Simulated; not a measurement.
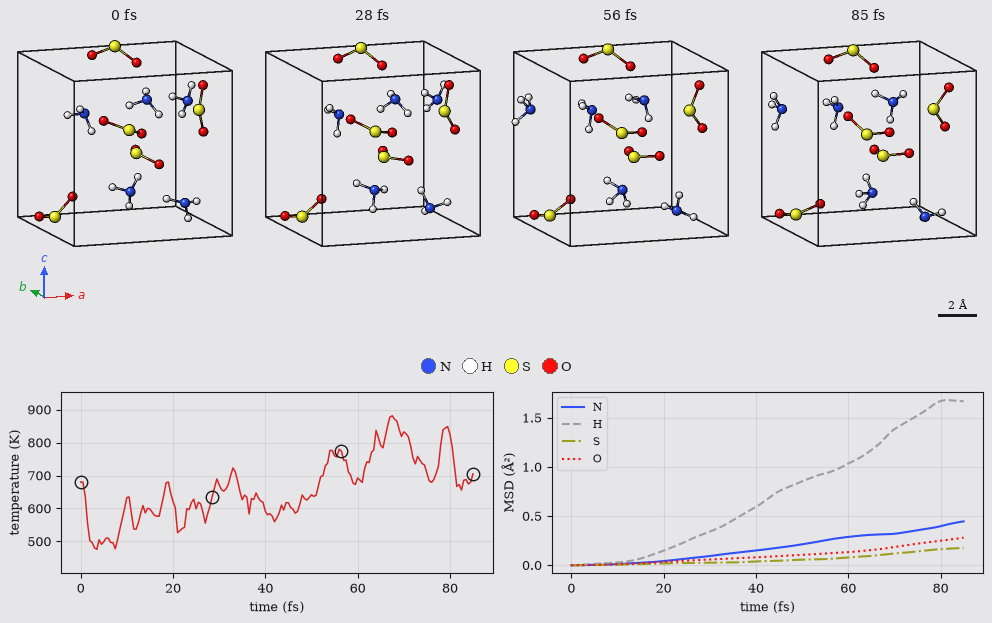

A Born-Oppenheimer molecular dynamics run of a periodic cell with 5 NH3 + 5 SO2 at 0.917 g/cm³, 85 fs long. Frames and the history of the run. The picture is a ball-and-stick view of the simulation cell, seen slightly off an axis. Atoms that leave the cell re-enter on the other side.

Theory: DFT PBE-D3(BJ), scalar-relativistic, plane waves, PAW. Settings: plane-wave cutoff 420 eV; k-point mesh 1 × 1 × 1; Fermi-Dirac smearing 0.05 eV; low-accuracy preset; Langevin thermostat (NVT); set temperature 700 K; time step 0.5 fs; friction 0.02 per fs.

### Describe the run.

In the second half of the run the atoms are, in the root-mean-square, this far from where they began (common drift taken out): H 1.09 Å, N 0.55 Å, O 0.41 Å, S 0.32 Å. The heavy atoms stay within a fraction of a molecule's size of their starting places, while the hydrogen atoms travel further, as molecules turn; so short a run doesn't tell a liquid from a solid. Over the second half the temperature averages 725 K (spread ±80 K). The potential energy in the second half lies on average 38.3 meV per atom above the first frame.

Limits of the set-up: the program's low-accuracy preset was used.

The run took 12 min on 1 thread of Arm Neoverse V2 (shared host), peak memory 0.66 GiB.
